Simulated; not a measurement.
Bi₂Te₃: single-point calculation

The run: single-point calculation of Bi₂Te₃ (R-3m, 5 atoms in the cell). Method and program: DFT PBEsol, scalar-relativistic, plane waves, PAW, no spin polarisation.

The structure was built on a prototype by a generator; it need not be a known phase. Figures and captions count atoms from 1; the log counts them from 0 in places.

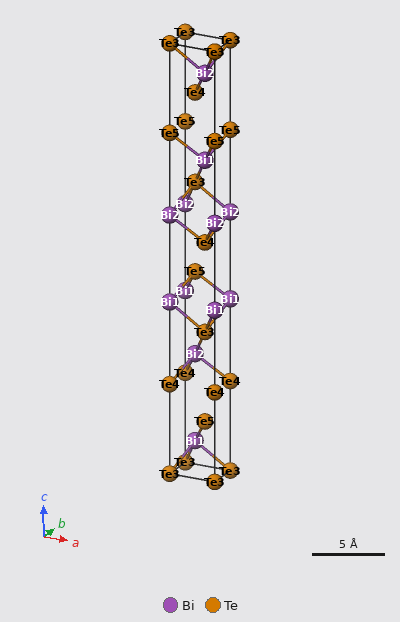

Fig. 1: The structure as given in the input (ball-and-stick view of the cell 3 times as large as that of the calculation, set on its symmetry axes, seen slightly off an axis; atoms are numbered from 1 in the order of the input). An atom can appear more than once, as a periodic image. Near neighbours in the periodic cell (some may lie outside the picture): Bi has 6 Te at 3.12 to 3.23 Å; Te has 6 Bi at 3.23 Å; Te has 3 Bi at 3.12 Å.

## Summary

```csv
quantity,value
outcome,converged
space group (tolerance 0.01 Å),R-3m (166)
electrons treated,78
free energy,−45189.6090 eV
Fermi energy,9.296 eV
gap on the k-point mesh,0.29 eV
pressure,−1.21 GPa
largest force (length of the vector),0.485 eV/Å
hardware,"8 threads of Arm Neoverse V1, 24 GiB of memory available, shared host"
wall time,3 s (CPU time 21 s)
peak memory,0.68 GiB
```

## Remarks

Spin–orbit coupling is left out, which matters for Bi.

## The input
```yaml
crystal:
  lattice:
    - [2.191963565, 1.2655307543, 10.1752982818]
    - [-2.191963565, 1.2655307543, 10.1752982818]
    - [0.0, -2.5310615087, 10.1752982818]
  atoms:
    - { symbol: Bi, position: [0.399, 0.399, 0.399] }
    - { symbol: Bi, position: [0.601, 0.601, 0.601] }
    - { symbol: Te, position: [0.0, 0.0, 0.0] }
    - { symbol: Te, position: [0.208, 0.208, 0.208] }
    - { symbol: Te, position: [0.792, 0.792, 0.792] }
basis:
  ecutwfc: 420
kpoints:
  mp_grid: { grid: [6, 6, 6] }
hamiltonian:
  xc: pbesol
scf:
  occupations: { method: gaussian, width: 0.1 }
output:
  forces: true
  stress: true
  eigenvalues: true
```

Command:
```bash
dft run input.yaml --threads 8 --pin off --max-ram 15360MiB --backend cpu --events-out ev --progress --plain --runs-dir out
```

## The program's output
```
basis.fft_grid_basis auto: the FFT boxes are laid along the combinations [[1, 0, -1], [0, 1, -1], [0, 0, 1]] of the cell's own vectors, 4.384, 4.384 and 10.485 Å long. The dense box has 30×30×72 points. Along the cell's own vectors, as sized, it would have 72×72×72, 5.76 times as many. Of the 12 symmetry operations that the crystal satisfies within crystal.symmetry.tolerance (time reversal apart; of a slab, those that keep its plane) the dense box along the cell's own vectors carries 12, and the one as laid loses 8 of those. basis.fft_grid_basis: typed keeps the cell's own vectors: state it where this run's energies or levels are differenced outside the engine with another run's, or held beside a run that keeps those vectors.
Engine: dft, aarch64-unknown-linux-gnu
Pseudopotentials: kind: paw
Pseudopotential: Bi, paw, valence charge 15, recommended cutoff 420 eV (normal), Bi.paw
Pseudopotential: Te, paw, valence charge 16, recommended cutoff 420 eV (normal), Te.paw
Functional definition: PBEsol
  exchange = pbesol_x
  correlation = pbesol_c
Crystal: 5 atoms, lattice volume = 169.357 Å³
Basis set: ecut = 420 eV, 3323 PW (Γ), FFT grids on a1−a3, a2−a3, a3, exchange–correlation on 60×60×144 points (8 copies of the dense FFT grid, shifted against one another)
Bands: 47, of which v1, the nominal top of the filled ones, is band 39 counted from 1 (38 counted from 0)
Symmetry: 12 space group operations
Space group: R-3m (ITA 166), of the structure as read, at distance tolerance 5.5e-5 Å
k-points: 32 of 216
Non-local potential: Bi, projectors of the file, l = 0: 2, l = 1: 2, l = 2: 2, l = 3: 2
Non-local potential: Te, projectors of the file, l = 0: 2, l = 1: 2, l = 2: 2, l = 3: 2
PAW form: soft (Blöchl's): semilocal exchange-correlation on the pseudo side does not see the compensation charge
PAW frozen core: Bi, regenerated for the run's functional, and the local potential with it (the file was generated under x = pbe(κ = 0.804, μ = 0.2195149727645171), c = pbe(β = 0.06672455060314922))
PAW frozen core: Te, regenerated for the run's functional, and the local potential with it (the file was generated under x = pbe(κ = 0.804, μ = 0.2195149727645171), c = pbe(β = 0.06672455060314922))
PAW one-centre angular grid: Bi, 590 points (default); XC on 64 Gauss nodes
PAW one-centre angular grid: Te, 590 points (default); XC on 64 Gauss nodes
Initial density: superposition of atomic densities (neutral atoms: chi_scale 0, normalization atom), corrected by the library's trained network
Initial wavefunctions: pseudopotential atomic-orbital guess
Functional: x = pbesol(κ = 0.804, μ = 0.12345679012345678), c = pbesol(β = 0.046)
SCF iter   1: F=—  HF=-45189.615097 eV  |F-HF|=—  |Δ(HF+E_count)|=         —  Δρ=1.86e-3  dr2=9.27e-3  ethr=1.77e-3  ⟨swp⟩=9.5  Hψ=6585  notcnv=0
preconditioner: auto → Resta (q_TF=auto, 2.398 Å⁻¹)  ε∞=4.3  [insulator: Δε(μ)=0.278 eV  Ē_g=8.349 eV  σ=0.100 eV  W_gap=0.95  n_scr=42 (ndim 8)  ℏωp=15.1 eV  f_vac=0.014  D(μ)=0.02/eV (n_scr^D=0)  ε∞_Penn≈4.3]
SCF iter   2: F=—  HF=-45189.609264 eV  |F-HF|=—  |Δ(HF+E_count)|=   5.83e-3  Δρ=1.03e-3  dr2=1.82e-3  ethr=1.19e-5  ⟨swp⟩=2.0  Hψ=2534  notcnv=0
SCF iter   3: F=—  HF=-45189.609077 eV  |F-HF|=—  |Δ(HF+E_count)|=   1.87e-4  Δρ=3.37e-4  dr2=7.41e-4  ethr=2.34e-6  ⟨swp⟩=2.3  Hψ=2523  notcnv=0
SCF iter   4: F=—  HF=-45189.609044 eV  |F-HF|=—  |Δ(HF+E_count)|=   3.35e-5  Δρ=1.64e-4  dr2=6.95e-5  ethr=9.50e-7  ⟨swp⟩=1.8  Hψ=1545  notcnv=0
SCF iter   5: F=—  HF=-45189.609029 eV  |F-HF|=—  |Δ(HF+E_count)|=   1.50e-5  Δρ=6.82e-5  dr2=1.71e-5  ethr=8.91e-8  ⟨swp⟩=3.0  Hψ=2754  notcnv=0
SCF iter   6: F=—  HF=-45189.609030 eV  |F-HF|=—  |Δ(HF+E_count)|=   9.63e-7  Δρ=1.69e-5  dr2=8.19e-7  ethr=2.19e-8  ⟨swp⟩=2.5  Hψ=2007  notcnv=0
SCF iter   7: F=-45189.609030 eV  HF=-45189.609030 eV  |F-HF|=8.27e-9  |Δ(HF+E_count)|=   3.55e-7  Δρ=4.55e-6  dr2=4.36e-8  ethr=1.28e-10  ⟨swp⟩=9.5  Hψ=8229  notcnv=0
SCF 1 converged in 7 iterations: F = -45189.609030 eV  dr2 = 4.36e-8
  greatest PAW one-centre occupation: 0.998 electrons in one spin orbital (limit 2), on the Te atom at site 4 (counted from 0), in its partial waves of l = 2
SCF converged after 7 iterations
Free energy (F): -45189.609030 eV
Harris-Foulkes:  -45189.609030 eV  (|F-HF|=8.27e-9)
Internal energy: -45189.608965 eV  (E = F + TS)
E sigma→0 (E₀):  -45189.608997 eV
Entropy (-TS):   -0.000065 eV (-0.013 meV/atom)
Fermi energy:    9.296001 eV
--- Per-component energies (eV) ---
  E_band       = -1000.098103
  E_kinetic    = 1144.642000
  E_local      = -6843.083372  (includes V_loc(G=0)·N_el)
  E_nonlocal   = 202.438112
  E_hartree    = 3405.794669
  E_xc         = -670.991402
  E_vxc        = -600.936579  (∫ρ·V_xc dr)
  E_paw        = -34772.353698  (= ΣΔE_a)
  E_vpaw       = -1714.737556  (= ΣTr[D̂ρ^β])
  E_aug_tail   = -0.001516  (compensation charges beyond the density's cutoff)
  E_ewald      = -7657.357706
  E_core_change = 1.303950  (= ΣΔE_core)
  E_smearing   = -0.000065  (= −TS)
  E_closure    = -0.000000  (closes the sum)
  Σ components = -45189.609030   (vs F -45189.609030, Δ=0.00e0)
--- Forces (eV/Å), atoms counted from 1 ---
  atom   1  Bi     0.00000000    -0.00000000     0.48091999
  atom   2  Bi    -0.00000000     0.00000000    -0.48091999
  atom   3  Te    -0.00000000     0.00000000     0.00000000
  atom   4  Te     0.00000000    -0.00000000     0.48535563
  atom   5  Te    -0.00000000     0.00000000    -0.48535563
  max |Σ_I F_I| component: 1.11e-16 eV/Å
--- Stress (GPa, compression-positive) ---
       -0.957723       0.000000       0.000000
        0.000000      -0.957723       0.000000
        0.000000       0.000000      -1.714879
  P = ⅓ Tr σ = -1.2101 GPa (-12.101 kbar)
--- Band table (eV; the first three rows and the last of 32) ---
  k-point 0: bands = ["-27.4708", "-27.4707", "-27.4707", "-27.4680", "-27.4623", "-27.4623", "-27.4515", "-27.4515", "-27.4512", "-27.4512", "-27.4380", "-27.4337", "-27.4337", "-27.4073", "-27.4073", "-13.9551", "-13.9551", "-13.9530", "-13.9530", "-13.9461", "-13.9447", "-13.9425", "-13.9425", "-13.9408", "-13.9408", "-4.1588", "-3.2976", "-2.3544", "0.1604", "0.6053", "6.7892", "7.0477", "7.4228", "7.4228", "7.5733", "7.5733", "8.3827", "8.3827", "9.1519", "9.4401", "9.7428", "9.7428", "11.2411", "11.2789", "11.2789", "13.9328", "14.2372"]
  k-point 1: bands = ["-27.4713", "-27.4708", "-27.4694", "-27.4682", "-27.4626", "-27.4620", "-27.4519", "-27.4515", "-27.4510", "-27.4508", "-27.4379", "-27.4338", "-27.4337", "-27.4073", "-27.4070", "-13.9572", "-13.9549", "-13.9526", "-13.9505", "-13.9451", "-13.9437", "-13.9428", "-13.9422", "-13.9415", "-13.9402", "-3.9172", "-3.1039", "-2.1762", "-0.0563", "0.4205", "5.8843", "6.0085", "6.5442", "6.7637", "7.5301", "7.6622", "8.0763", "8.1767", "8.6587", "10.2476", "10.6182", "10.6245", "11.1453", "11.1751", "12.0405", "13.1655", "14.1169"]
  k-point 2: bands = ["-27.4712", "-27.4711", "-27.4687", "-27.4679", "-27.4632", "-27.4615", "-27.4523", "-27.4514", "-27.4508", "-27.4501", "-27.4376", "-27.4340", "-27.4338", "-27.4073", "-27.4064", "-13.9625", "-13.9595", "-13.9501", "-13.9475", "-13.9472", "-13.9450", "-13.9393", "-13.9385", "-13.9373", "-13.9373", "-3.2215", "-2.6228", "-1.7164", "-0.8468", "-0.1115", "4.5073", "5.5541", "5.6514", "6.2121", "6.5485", "6.6851", "7.7266", "8.2866", "8.5621", "10.0148", "10.2833", "10.8620", "11.9640", "12.2190", "12.5667", "13.2012", "14.1336"]
  k-point 31: bands = ["-27.4708", "-27.4707", "-27.4707", "-27.4680", "-27.4623", "-27.4623", "-27.4516", "-27.4516", "-27.4512", "-27.4512", "-27.4380", "-27.4337", "-27.4337", "-27.4073", "-27.4073", "-13.9551", "-13.9551", "-13.9530", "-13.9530", "-13.9460", "-13.9448", "-13.9426", "-13.9426", "-13.9408", "-13.9408", "-4.0249", "-3.6538", "-1.7362", "-0.7996", "1.2565", "6.2522", "7.3412", "7.3412", "7.6572", "7.9282", "7.9282", "7.9662", "7.9662", "8.5912", "10.1725", "10.2684", "10.2684", "10.7905", "10.7905", "10.8394", "13.6576", "14.6715"]
```

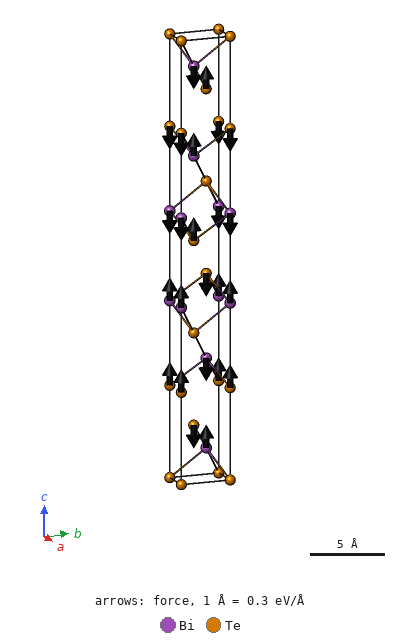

Fig. 2: Forces on the atoms as black arrows (ball-and-stick view of the cell 3 times as large as that of the calculation, set on its symmetry axes, seen slightly off an axis). The largest act on Te4, Te5 (0.49 eV/Å); Bi1, Bi2 (0.48 eV/Å). Atoms are counted from 1 in the order of the input and aren't labelled in the picture. The geometry is not a stationary point of this energy.
